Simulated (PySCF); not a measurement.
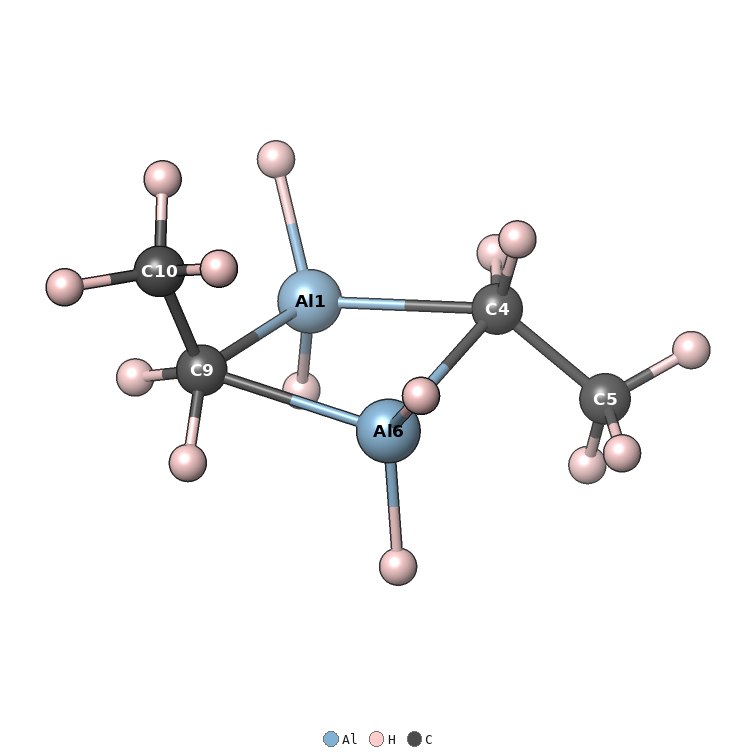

Distant atoms are faded towards the background colour. The geometry was computed by an optimisation with PBE0-D3(BJ)/def2-SVP. No frequency run is at hand to confirm it as a minimum.

### How is the 4-membered ring Al1–C4–Al6–C9 puckered?

It is puckered (butterfly). The Cremer–Pople amplitude Q is 0.36 Å.

### Give the torsion angles round the ring, beginning with the bond from its second to its third atom.

−20°, 20°, −20°, 20°.

Time and hardware: the PBE0-D3(BJ)/def2-SVP geometry optimisation behind this (20 atoms in its input) needed 5.8 min of wall time on one thread of Arm Neoverse V1, with a peak memory of 0.68 GiB. The host was shared with other jobs.
